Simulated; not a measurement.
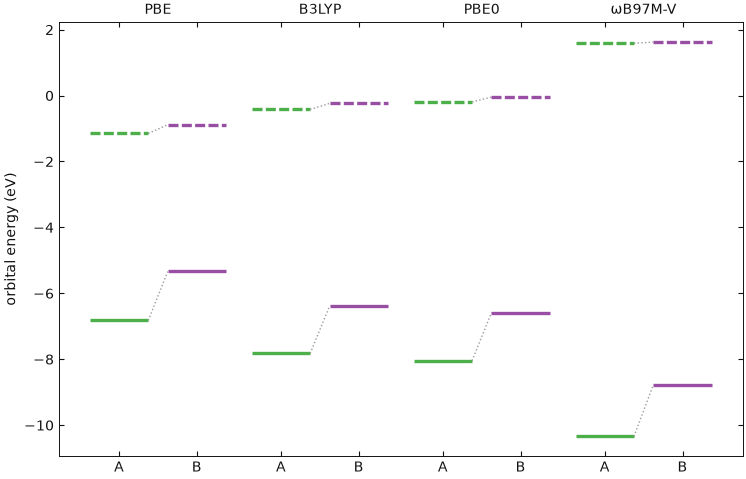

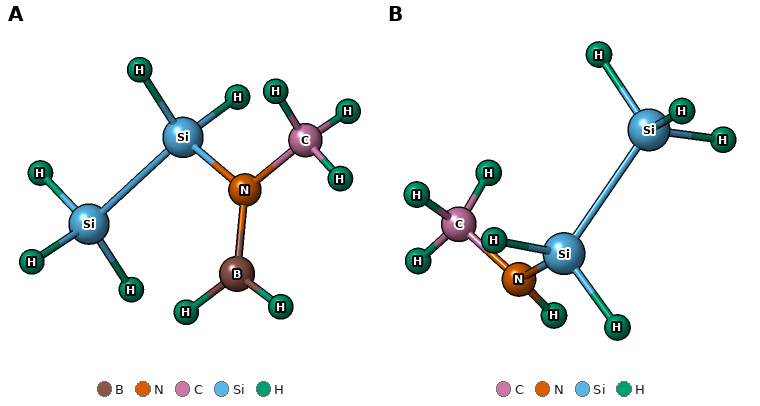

One change: A, CH₁₀BNSi₂ (SMILES BN(C)[SiH2][SiH3]), becomes B, CH₉NSi₂ (SMILES CN[SiH2][SiH3]). BH₂ on N is replaced by H. HOMO (solid) and LUMO (dashed) computed in def2-TZVPP at PBE0-D4/def2-TZVP geometries, both minima by their frequencies, gas phase. Empty levels above zero depend strongly on the basis.

What does the change do to HOMO and LUMO?

Answer. PBE: the HOMO rises by 1.49 eV, the LUMO rises by 0.26 eV, and the separation goes from 5.67 to 4.45 eV. B3LYP: the HOMO rises by 1.44 eV, the LUMO rises by 0.19 eV, and the separation goes from 7.40 to 6.15 eV. PBE0: the HOMO rises by 1.46 eV, the LUMO rises by 0.15 eV, and the separation goes from 7.85 to 6.54 eV. ωB97M-V: the HOMO rises by 1.57 eV, the LUMO rises by 0.03 eV, and the separation goes from 11.93 to 10.40 eV.

Do the functionals agree on the effect?

Answer. They agree on the direction for both levels; the HOMO shift lies between 1.44 and 1.57 eV and the LUMO shift between 0.03 and 0.26 eV, while the separations themselves differ by up to 6.3 eV between functionals.

Caveats: one conformer of each flexible molecule.
